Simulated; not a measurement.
```xyz
4

N    -2.2217    1.1373   -0.0825
Si   -0.9001    0.2325   -0.4990
Si   -2.4580    0.2830    1.4897
H    -1.9674    1.4105    2.4639
```

Geometry: PBE0-D3(BJ)/def2-SVPD; the highest occupied orbital lies above zero, a sign that basis and functional describe the outermost electron poorly.

The calculation used isolated molecule in a Gaussian basis; Kohn-Sham density functional theory, functional PBE0.

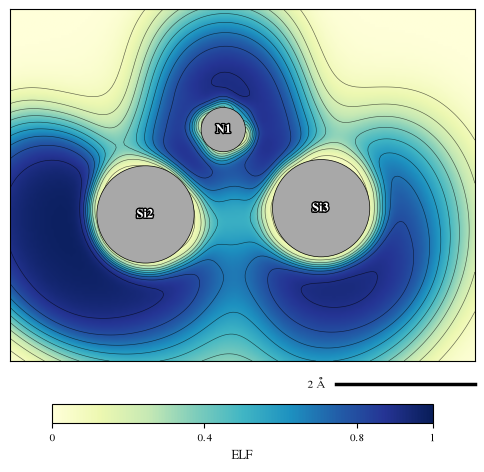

HNSi2 (charge −1, doublet). ELF on the plane of atoms Si2, N1 and Si3. Grey discs cover the atomic cores.

Q: Interpret the plot.

A: The plane passes through N and Si nuclei. Si–N (1.65 Å): the ELF peaks at about 0.85 between the atoms: a short, strongly polar bond. Si–N (1.80 Å): the ELF peaks at about 0.85 between the atoms; a shared but strongly polarised pair. The ELF also peaks beside Si3, Si2 and N1, away from the bonds: non-bonding electrons, paired or unpaired.

Time and hardware: the run behind this (4 atoms in its input) took 7.2 s of wall time on one thread of Intel Xeon 6975P-C (Granite Rapids). The host was shared, and the program was a development build.
